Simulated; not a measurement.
## Electronic structure of CH$_{5}$FGeN$_{2}$ in real space

```yaml
atoms:
  - { symbol: N, position_ang: [-0.2501, -0.7454, 1.5381] }
  - { symbol: C, position_ang: [-0.4295, -1.2012, 0.2550] }
  - { symbol: N, position_ang: [-0.1204, -0.6644, -0.8683] }
  - { symbol: Ge, position_ang: [0.5594, 1.0264, -1.1265] }
  - { symbol: F, position_ang: [-0.4837, 1.7516, -2.3560] }
  - { symbol: H, position_ang: [-0.0197, 0.2336, 1.6985] }
  - { symbol: H, position_ang: [-0.7441, -1.2113, 2.2952] }
  - { symbol: H, position_ang: [-0.8740, -2.2131, 0.2425] }
  - { symbol: H, position_ang: [0.4744, 2.0271, 0.0728] }
  - { symbol: H, position_ang: [1.9708, 0.9454, -1.7482] }
```

These are results of an electronic-structure code, RKS PBE/def2-mTZVP, not measurements.

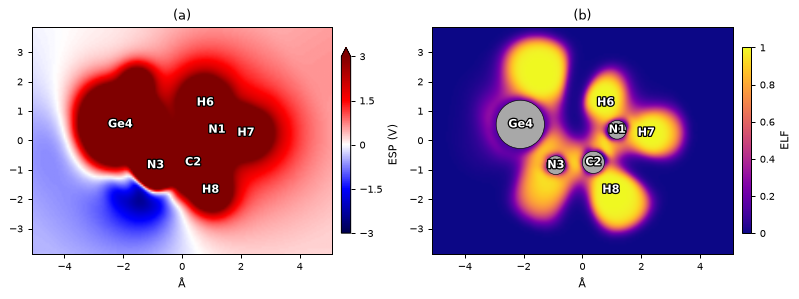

Figure 1. (a) molecular electrostatic potential; (b) electron localisation function on the plane of atoms N3, C2 and H8. Grey discs cover the atomic cores in the ELF map.

What do the fields say about this system?

Answer. The section cuts through N, C, Ge and H sites. C–N (1.28 Å): the ELF peaks at about 0.90 between the atoms (a covalent bond). Ge–N (1.84 Å): the ELF peaks at about 0.85 in the valence shell of N, 0.6 Å from its nucleus, and is about 0.45 at the midpoint. N–H (1.02 Å): the ELF climbs to about 1 towards the hydrogen, as it does in any bond to H (an ordinary covalent bond to hydrogen). C–N (1.37 Å): the ELF peaks at about 0.95 between the atoms, as expected for localised, covalent bonding. C–H (1.11 Å): the ELF climbs to about 1 towards the hydrogen: an ordinary covalent bond to hydrogen. The ELF also peaks beside N3, away from the bonds: lone-pair regions. In this plane, outside the dense part of the molecule, the potential is most negative (−2.4 V) near N3.

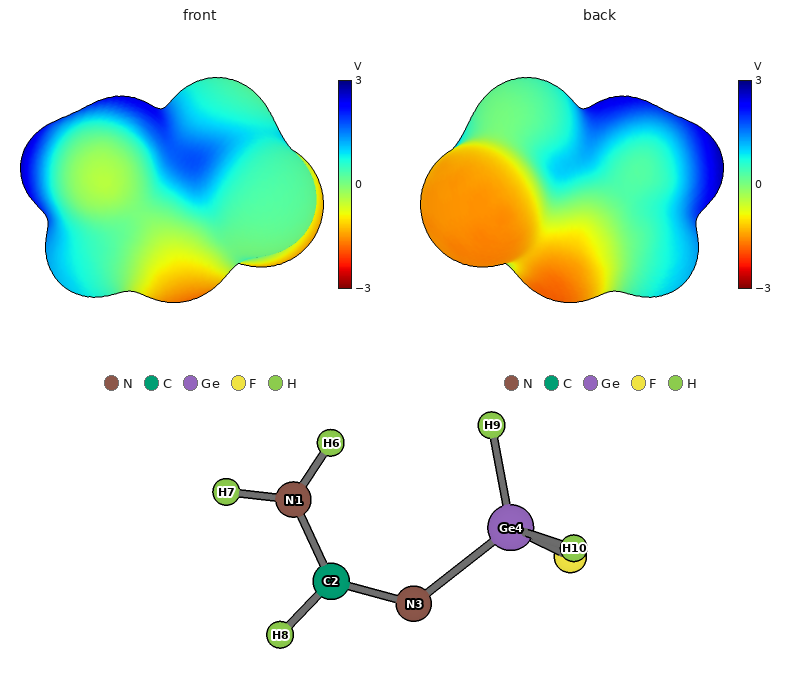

Figure 2. The electrostatic potential painted on the density surface at 0.002 e/bohr³, seen from the front and from behind; red is negative and blue positive. The bare structure is drawn below in the same view.

Describe the electrostatic potential map.

Answer. The most negative region (about −1.8 V) lies over N3, the most positive (about +2.6 V) over H7. N3 is a likely acceptor of a hydrogen bond.

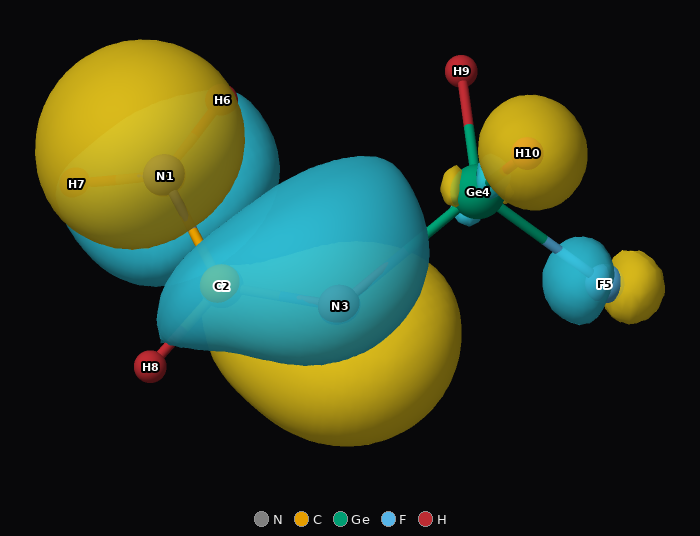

Figure 3. The HOMO−1 at ±0.08 Å⁻³ᐟ² (yellow and cyan are the two phases), seen at a tilt.

What is the character of this orbital?

Answer. It lies mainly on N3 (about 40 %), N1 (about 35 %) and C2 (about 10 %); largely a combination of lone pairs on N3 and N1. Its energy is −6.38 eV.

Timing: the PBE/def2-mTZVP relaxation behind this (10 atoms in its input) needed 64 s on 2 threads of Arm Neoverse V2, with a peak memory of 0.17 GiB. The command was `dft run input.yaml --threads 2 --pin off --max-ram 3072MiB --backend cpu --events-out ev --progress --plain --runs-dir out`. The host was shared with other jobs. The program was a development build.
